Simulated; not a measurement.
# zigzag WS2 nanoribbon (N = 3, bare edges): bands by functional and under strain, part 3 of 5

Aim: is the zigzag WS2 nanoribbon (N = 3, bare edges) a metal or a semiconductor?

DFT PBE, plane waves, PAW; relaxation of a wire's period (the session's first sound run).

So far, conductance of the lead as this run defines it (G₀): step 3 (bands of the perfect wire) 2.49.

## 7. Another level of theory, level PBE, no spin, cutoff 420 eV

This step: DFT PBE, plane waves, PAW; bands of a perfect wire at the PBE geometry.

The same atoms without spin show what the magnetic order does to the bands. Against the first PBE run of this kind, the mesh along the wire has 20 points against 26.

Input file input.yaml:

```yaml
crystal:
  lattice:
    - [13.426, 0.0, 0.0]
    - [0.0, 10.14, 0.0]
    - [0.0, 0.0, 3.1161772963]
  atoms:
    - { symbol: W, position: [0.278212315, 0.5, 0.0] }
    - { symbol: S, position: [0.53283056, 0.653020747, 0.0] }
    - { symbol: S, position: [0.53283056, 0.346979253, 0.0] }
    - { symbol: W, position: [0.67343866, 0.5, 0.0] }
    - { symbol: S, position: [0.319134309, 0.667635569, 0.5] }
    - { symbol: S, position: [0.319134309, 0.332364431, 0.5] }
    - { symbol: W, position: [0.458606211, 0.5, 0.5] }
    - { symbol: S, position: [0.744171569, 0.651140796, 0.5] }
    - { symbol: S, position: [0.744171569, 0.348859204, 0.5] }
kpoints:
  mp_grid: { grid: [1, 1, 20] }
  band_path: { path: ["Γ", Z], npoints: 50 }
scf:
  occupations: { method: fermi_dirac, width: 0.05 }
hamiltonian:
  xc: pbe
```

On the command line:

```bash
> dft run input.yaml --threads 8 --pin off --max-ram 16384MiB --backend cpu --events-out ev --progress --plain --runs-dir out
```

Numbers of over 12 decimals in the logs are rounded to 6 here.

Log:

```text
[...]
Crystal: 9 atoms, lattice volume = 424.235 Å³
Basis set: ecut = 420 eV, 8251 PW (Γ)
Bands: 48, of which v1, the nominal top of the filled ones, is band 39 counted from 1 (38 counted from 0)
Symmetry: 4 space group operations
[...]
k-points: 11 of 20
[...]
--- Band table (eV; the first three rows and the last of 11) ---
  k-point 0: bands = [... 35 lower, -0.1256, 0.1153, 0.3110, 0.6531, 0.9393, 1.4332, 2.1054, 2.9203, ... 5 higher]
  k-point 1: bands = [... 35 lower, -0.1206, 0.0028, 0.3696, 0.6582, 0.9356, 1.4403, 2.0802, 2.9267, ... 5 higher]
  k-point 2: bands = [... 35 lower, -0.3048, 0.0227, 0.4174, 0.6559, 0.9649, 1.4695, 2.0473, 2.9249, ... 5 higher]
  k-point 10: bands = [... 35 lower, -0.7655, 0.3837, 0.9277, 1.0317, 1.4019, 1.4792, 2.7475, 3.4294, ... 5 higher]
[key lines of the parts left out:]
SCF converged after 12 iterations
Free energy (F): -36569.766405 eV
Fermi energy:    1.030518 eV
```

Elapsed: 8.4 s, on 8 threads of Intel Xeon Platinum 8488C (Sapphire Rapids), shared host; peak memory 1.5 GiB; 62 s of CPU time.

Bands cross the Fermi level, as under PBE at the relaxed period.

## 8. With spin-orbit coupling

This step: DFT PBE, plane waves, fully relativistic PAW; bands of a perfect wire with spin-orbit coupling.

Spin-orbit coupling mixes the spins and splits bands that cross or touch without it, so it can open or close channels. Fully relativistic datasets take the place of the scalar ones. Against the first PBE run of this kind, the mesh along the wire has 17 points against 26.

Input file input.yaml:

```yaml
crystal:
  lattice:
    - [13.426, 0.0, 0.0]
    - [0.0, 10.14, 0.0]
    - [0.0, 0.0, 3.1161772963]
  atoms:
    - { symbol: W, position: [0.278212315, 0.5, 0.0], spin: 0.29, spin_axis: [0.0, 0.0, 1.0] }
    - { symbol: S, position: [0.53283056, 0.653020747, 0.0] }
    - { symbol: S, position: [0.53283056, 0.346979253, 0.0] }
    - { symbol: W, position: [0.67343866, 0.5, 0.0] }
    - { symbol: S, position: [0.319134309, 0.667635569, 0.5] }
    - { symbol: S, position: [0.319134309, 0.332364431, 0.5] }
    - { symbol: W, position: [0.458606211, 0.5, 0.5], spin: 0.05, spin_axis: [0.0, 0.0, 1.0] }
    - { symbol: S, position: [0.744171569, 0.651140796, 0.5] }
    - { symbol: S, position: [0.744171569, 0.348859204, 0.5] }
kpoints:
  mp_grid: { grid: [1, 1, 17] }
  band_path: { path: ["Γ", Z], npoints: 50 }
scf:
  occupations: { method: fermi_dirac, width: 0.05 }
hamiltonian:
  xc: pbe
  pseudopotentials: { kind: paw_fr }
magnetization:
  noncollinear: true
  spin_orbit: true
```

Log:

```text
[...]
Crystal: 9 atoms, lattice volume = 424.235 Å³
Basis set: ecut = 420 eV, 8251 PW (Γ)
Bands: 96, of which v1, the nominal top of the filled ones, is band 78 counted from 1 (77 counted from 0)
Symmetry: 2 space group operations + 2 with time reversal
[...]
k-points: 9 of 17
Projection manifold: j_resolved (fully-relativistic pseudo-atomic orbitals)
[...]
Starting moments: Σ|m| = 0.34 μB on 2 of 9 sites
[...]
SCF iter   1: F=—  HF=-36646.017052 eV  |F-HF|=—  |Δ(HF+E_count)|=         —  Δρ=3.41e-2  dr2=1.23e1  dr2_m=2.28e-2  ethr=3.10e-3  |M|=7.36e-2 ∫|m|=1.11e-1 μB  |m|>n=7.9e-4 m-floor=7.9e-4 τ_xc=0.0e0 mc-row=7.9e-4  β_m=0.30  ⟨swp⟩=8.3  Hψ=4712  notcnv=0  defer=1
[...]
SCF iter  16: F=—  HF=-36643.672182 eV  |F-HF|=—  |Δ(HF+E_count)|=   7.04e-4  Δρ=3.90e-4  dr2=2.68e-5  dr2_m=2.26e-4  ethr=1.01e-7  |M|=5.41e-1 ∫|m|=6.80e-1 μB  |m|>n=0.0e0 m-floor=0.0e0 τ_xc=5.0e-3 mc-row=0.0e0 uncertified=15  β_m=0.30  ⟨swp⟩=3.0  Hψ=1632  notcnv=0  defer=65
[...]
spin-set hold released at iteration 16 (site moments' squared step at or under half its running peak, from the soft ceiling on): the magnetisation degrees of freedom join the quasi-Newton model from the next iteration; the mixer history was flushed
SCF iter  17: F=—  HF=-36643.672489 eV  |F-HF|=—  |Δ(HF+E_count)|=   3.07e-4  Δρ=4.08e-4  dr2=6.57e-4  dr2_m=2.19e-4  ethr=3.44e-8  |M|=5.50e-1 ∫|m|=6.95e-1 μB  |m|>n=0.0e0 m-floor=0.0e0 τ_xc=5.6e-3 mc-row=0.0e0  β_m=0.56  ⟨swp⟩=2.4  Hψ=1509  notcnv=0  defer=65
[...]
SCF iter  42: F=-36643.674335 eV  HF=-36643.674335 eV  |F-HF|=1.44e-9  |Δ(HF+E_count)|=  6.55e-10  Δρ=3.61e-7  dr2=1.83e-9  dr2_m=1.44e-10  ethr=3.04e-12  |M|=6.07e-1 ∫|m|=9.48e-1 μB  |m|>n=0.0e0 m-floor=0.0e0 τ_xc=1.1e-2 mc-row=0.0e0  ⟨swp⟩=3.0  Hψ=1942  notcnv=0
SCF 1 converged in 42 iterations: F = -36643.674335 eV  dr2 = 1.83e-9
[...]
SCF converged after 42 iterations
Magnetization: |M| = 0.6068 μB,  M = (+0.0000, +0.0000, +0.6068) μB
Absolute magnetization: 0.9488 μB (∫|m|, with the PAW one-centre terms)
  site 0: m = (-0.0000, +0.0000, +0.2834) μB, |m| = 0.2834 μB  (R = 0.98 Å)
  site 1: m = (+0.0000, -0.0000, +0.0034) μB, |m| = 0.0034 μB  (R = 1.00 Å)
  site 2: m = (+0.0000, +0.0000, +0.0034) μB, |m| = 0.0034 μB  (R = 1.00 Å)
  site 3: m = (+0.0000, +0.0000, +0.0157) μB, |m| = 0.0157 μB  (R = 0.98 Å)
  site 4: m = (+0.0000, -0.0000, -0.0019) μB, |m| = 0.0019 μB  (R = 0.98 Å)
  site 5: m = (+0.0000, +0.0000, -0.0019) μB, |m| = 0.0019 μB  (R = 0.98 Å)
  site 6: m = (+0.0000, +0.0000, +0.0552) μB, |m| = 0.0552 μB  (R = 1.00 Å)
  site 7: m = (+0.0000, +0.0000, -0.0409) μB, |m| = 0.0409 μB  (R = 0.98 Å)
  site 8: m = (+0.0000, +0.0000, -0.0409) μB, |m| = 0.0409 μB  (R = 0.98 Å)
Free energy (F): -36643.674335 eV
[...]
Internal energy: -36643.639404 eV  (E = F + TS)
E sigma→0 (E₀):  -36643.656869 eV
Entropy (-TS):   -0.034931 eV (-3.881 meV/atom)
Fermi energy:    1.050639 eV
[...]
--- Band table (eV; the first three rows and the last of 9) ---
  k-point 0: bands = [... 74 lower, 0.3475, 0.3996, 0.6270, 0.6803, 0.8169, 1.1141, 1.3014, 1.7135, ... 14 higher]
  k-point 1: bands = [... 74 lower, 0.3086, 0.5005, 0.6300, 0.6874, 0.7964, 1.1221, 1.3072, 1.7270, ... 14 higher]
  k-point 2: bands = [... 74 lower, 0.3468, 0.5350, 0.6156, 0.6930, 0.8217, 1.1978, 1.3423, 1.7711, ... 14 higher]
  k-point 8: bands = [... 74 lower, 0.7037, 0.9710, 1.0858, 1.2473, 1.3704, 1.4358, 1.4946, 1.6342, ... 14 higher]
```

Wall time 1.7 min (8 threads); peak memory 5.4 GiB.

This step gave:

```
energy at zero smearing : -36643.6569 eV
total moment            : 0.6068 μB
absolute moment         : 0.9488 μB
```

Electronic bands along the path, in eV, zero at the Fermi level:

```tsv
point	band 75	band 76	band 77	band 78	band 79	band 80	band 81	band 82
Γ	-0.70	-0.65	-0.42	-0.37	-0.23	0.06	0.25	0.66
Z	-0.36	-0.07	0.04	0.19	0.35	0.35	0.43	0.54
```

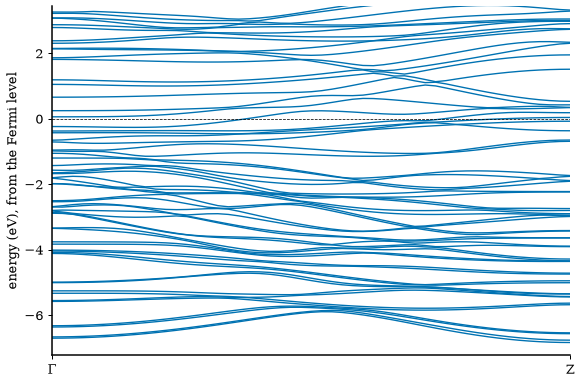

Electronic bands along the path.

Bands cross the Fermi level, as under PBE at the relaxed period, with an absolute moment of 0.95 μB a cell.

(Continued in part 4 of 5.)

[Logs are printed without paths, hosts, clocks, repeated set-up lines and the standing remarks that a program may print on its own settings, such as how far it seeks lower states.]

[Hosts, paths, dates, database ids (printed as entryN), source tags and the programs' standing remarks are cut or masked in the printed files.]
